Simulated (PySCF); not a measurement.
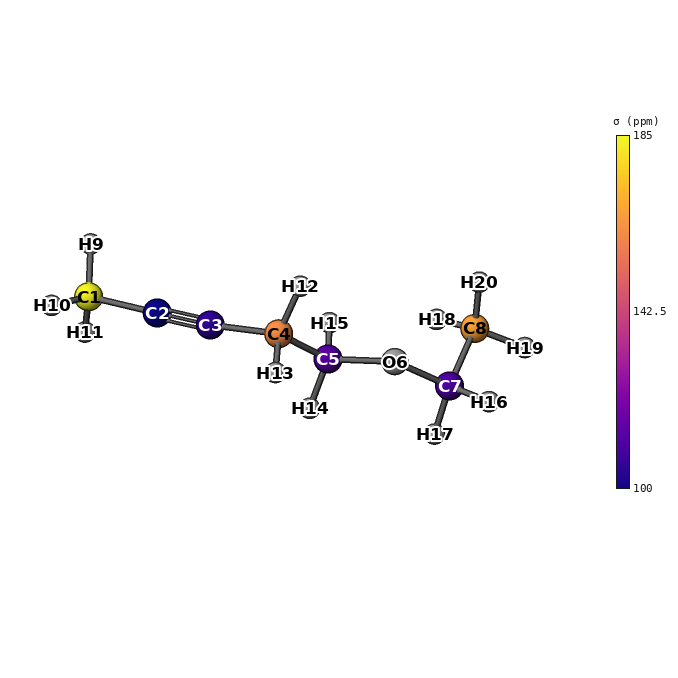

Atoms are coloured by their isotropic NMR shieldings (C only, the others grey). Geometry: a frame of a GFN2-xTB molecular-dynamics simulation, not a minimum. Method: GIAO PBE0/pcSseg-1 NMR shielding, non-relativistic, gas phase (PySCF 2.14.0).

### Which C atom is the most shielded (lowest chemical shift)?

C1 (183.1 ppm).

### Which C atom is the least shielded (highest chemical shift)?

C2 (100.2 ppm).

### How wide is the range of C shifts?

82.9 ppm.

Give the isotropic NMR shieldings of the C atoms atom by atom.

| atom | σ (ppm) |
| --- | --- |
| C1 | 183.1 |
| C2 | 100.2 |
| C3 | 105.5 |
| C4 | 161.9 |
| C5 | 113.4 |
| C7 | 111.8 |
| C8 | 166.6 |

The PBE0/pcSseg-1 NMR shielding run behind this (20 atoms in its input) took 70 s (wall time) on one thread (processor not recorded).
